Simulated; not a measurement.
CH$_{6}$NSi: several calculations on one system

## 1. Relaxation

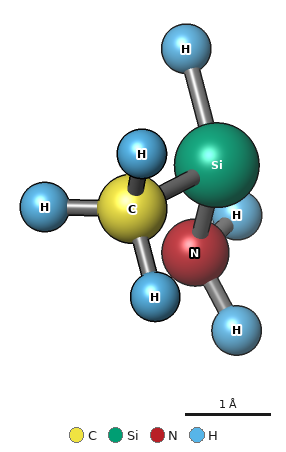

Starting structure of CH₆NSi (multiplicity 2). The picture is a ball-and-stick view, seen from a free direction.

The run was meant to prepare an end point of a later path (torsion) calculation, from a guessed geometry; whether the relaxed structure still is that end point isn't judged here.

Method: UKS revPBE-D4/6-31G* in the program.

The input:
```yaml
crystal:
  periodic: [false, false, false]
  atoms:
    - { symbol: C, position_ang: [-0.6433, 0.7582, -0.8261] }
    - { symbol: Si, position_ang: [0.7531, 0.1231, 0.0738] }
    - { symbol: "N", position_ang: [0.2509, -1.0811, 1.1564] }
    - { symbol: H, position_ang: [-1.139, 0.0313, -1.4018] }
    - { symbol: H, position_ang: [-0.381, 1.5637, -1.5719] }
    - { symbol: H, position_ang: [-1.4156, 1.2765, -0.1573] }
    - { symbol: H, position_ang: [1.7506, -0.5048, -0.8414] }
    - { symbol: H, position_ang: [1.1357, -1.5385, 1.5508] }
    - { symbol: H, position_ang: [-0.2229, -0.6748, 2.0004] }
magnetization:
  spin_polarized: true
  initial_magnetization: 1
basis:
  gaussian: { orbitals: "6-31G*" }
hamiltonian:
  xc: revpbe
  dispersion: d4
relax:
  f_tol: 0.015
  max_steps: 40
output:
  orbitals: {}
```

Run as
```bash
dft run input.yaml --threads 1 --pin off --max-ram 2048MiB --backend cpu --events-out ev --progress --plain --runs-dir out
```

Question: Predict the outcome.

Answer: The largest move after the best rigid fit is that of Si2, 0.14 Å. Largest moves by element: Si 0.14 Å, H 0.13 Å, N 0.12 Å, C 0.08 Å. Among the contacts that change: C1–Si2 1.779 → 1.908 Å, Si2–N3 1.695 → 1.772 Å, C1–H4 1.051 → 1.105 Å, N3–H8 1.071 → 1.023 Å. Among the angles between lasting bonds that change: Si2–N3–H8 107.1° → 116.3°, Si2–N3–H9 111.9° → 117.0°, H5–C1–H6 102.7° → 107.7°. Over 6 geometry steps the energy falls by 44.8 kJ/mol. Largest force component: 3.5 eV/Å at the start, 0.0095 eV/Å at the end.

The structure at the end:

```xyz
9

C    -0.6870    0.8253   -0.8538
Si    0.8633    0.2092    0.0717
N     0.3466   -1.0447    1.2115
H    -1.1981   -0.0210   -1.3474
H    -0.4073    1.5660   -1.6230
H    -1.4017    1.3094   -0.1655
H     1.7863   -0.5136   -0.8871
H     1.0883   -1.6150    1.6257
H    -0.3020   -0.7620    1.9508
```

The end point in the same view:

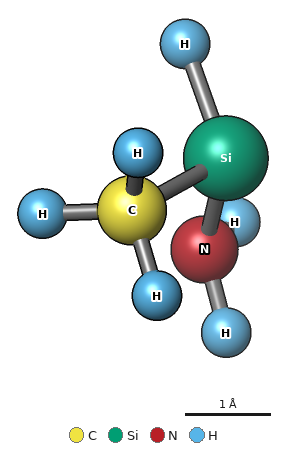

## 2. Relaxation

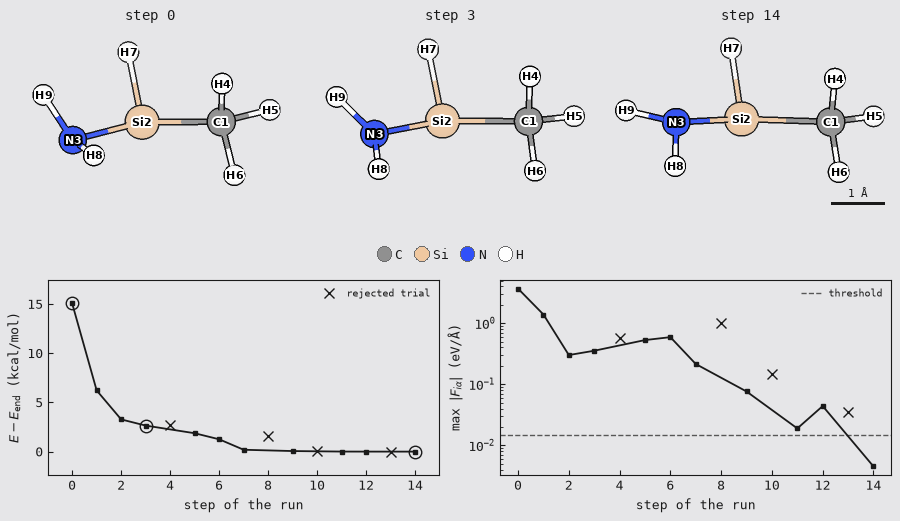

Frames of a relaxation of CH₆NSi (multiplicity 2), marked on the history of the run. Style: ball-and-stick. Shown from a free direction.

The run was meant to prepare an end point of a later path (torsion) calculation, from a guessed geometry; whether the relaxed structure still is that end point isn't judged here.

Method: UKS revPBE-D4/6-31G* in the program. Set-up: collinear spin; force threshold 0.015 eV/Å; at most 40 steps.

What happens along the run?

After 10 accepted moves (14 points after the start) the energy has fallen by 15.1 kcal/mol. The largest force component goes from 3.7 to 0.0045 eV/Å. The line search rejected the trial steps at points 4, 8, 10, 13 of the run, counted from 0. H9 moves most after the best rigid fit: 0.48 Å. Largest moves by element: H 0.48 Å, N 0.46 Å, C 0.18 Å, Si 0.09 Å. Among the contacts that change: C1–Si2 1.779 → 1.907 Å, Si2–N3 1.695 → 1.771 Å, C1–H4 1.051 → 1.105 Å, N3–H8 1.071 → 1.023 Å. Among the angles between lasting bonds that change: Si2–N3–H8 107.1° → 116.9°, H5–C1–H6 102.7° → 107.7°, Si2–N3–H9 111.9° → 116.7°. From step 0 to 3: H8 moves most (0.39 Å), energy −12.4 kcal/mol. From step 3 to 14: H9 moves most (0.41 Å), energy −2.65 kcal/mol.

## 3. Path

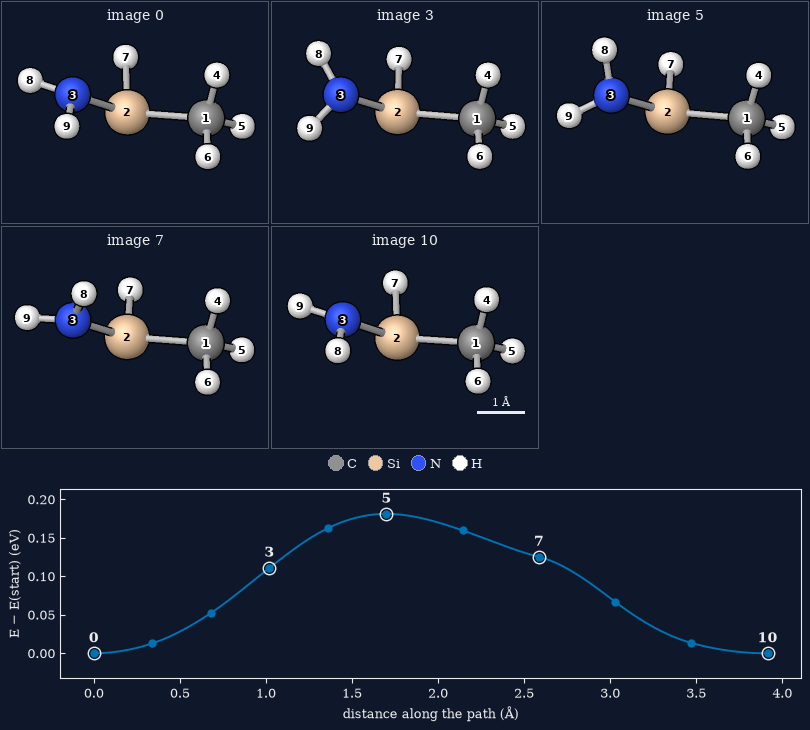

A search for the minimum-energy path of CH$_{6}$NSi (multiplicity 2) by the nudged elastic band. Images are numbered from 0 (start) to 10 (end). The picture is a ball-and-stick view, seen from a free direction.

These are results of UKS revPBE-D4/6-31G* in the program, not measurements. Run with 9 movable images; climbing image; force threshold 0.03 eV/Å; iteration limit 60; starting path by image-dependent pair potential.

Question: What happens along the path, and what is the barrier?

Answer: The barrier is about 0.181 eV in both directions, with image 5 at the top; the ends have the same energy. The motion is a rotation about the Si2–N3 bond. No bond forms or breaks between the ends. Among the angles between lasting bonds that change up to the highest image: N3–Si2–H7 104.3° → 114.3°, C1–Si2–N3 107.7° → 110.4°. The band converged in 14 iterations. The largest component of the band force went from 1.2 to 0.019 eV/Å. The climbing image converged on the top of the path. Its vibrational analysis gives one imaginary mode (262i cm⁻¹), as a transition state must have.

Wall time of the runs: revPBE-D4/6-31G* relaxation (2 runs, 9 atoms), 16 to 28 s each; revPBE-D4/6-31G* vibrational analysis, 49 s; revPBE-D4/6-31G* path search (9 atoms), 3.5 min. They ran on one thread of Intel Xeon 6975P-C (Granite Rapids). This isn't a like-for-like benchmark. The hosts were shared, so the times are rough. The program was a development build.
